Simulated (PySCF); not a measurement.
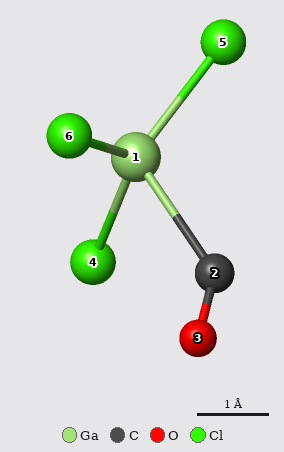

This is the input geometry for a relaxation of GaCOCl₃. A ball-and-stick model, seen from a free direction.

The start comes from GFN2-xTB. Its atoms were then displaced at random by about 0.03 Å.

Computed with PBE0-D3(BJ)/def2-SVP geometry optimisation, gas phase (PySCF 2.14.0, density-fitted response routines).

```xyz
6

Ga   -0.0413    0.1343   -0.7914
C    -0.0578    0.0128    1.4692
O     0.2701   -0.6786    2.2410
Cl    2.0957    0.1652   -0.6614
Cl   -1.0438    1.8685   -1.6124
Cl   -1.1598   -1.5982   -0.7142
```

Where does the relaxation end?

Answer. The largest move after the best rigid fit is that of O3, 0.69 Å. Largest moves by element: O 0.69 Å, Cl 0.56 Å, Ga 0.14 Å, C 0.10 Å. Some distances before and after: Ga1–Cl6 2.064 → 2.141 Å, C2–O3 1.087 → 1.121 Å, Ga1–Cl5 2.165 → 2.141 Å. Bond angles that change, for instance: Ga1–C2–O3 137.8° → 178.9°, C2–Ga1–Cl5 114.7° → 97.4°, C2–Ga1–Cl6 85.0° → 96.2°. Over 9 geometry steps the energy falls by 0.410 eV.

The structure at the end:

```xyz
6

Ga    0.0259    0.0203   -0.8292
C    -0.0103   -0.0662    1.4314
O    -0.0178   -0.1271    2.5506
Cl    2.1610    0.0096   -1.0235
Cl   -1.0369    1.8650   -1.0526
Cl   -1.0587   -1.7976   -1.1461
```

The end point in the same view:

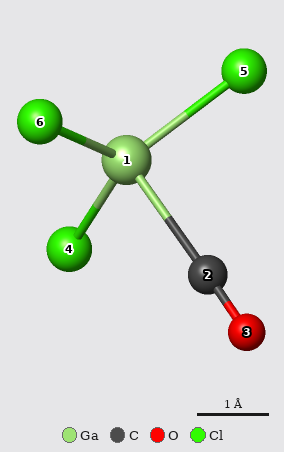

The PBE0-D3(BJ)/def2-SVP geometry optimisation behind this (6 atoms in its input) needed 90 s on one thread of Intel Xeon Platinum 8259CL, with a peak memory of 0.53 GiB. The host was shared, so the time is rough.
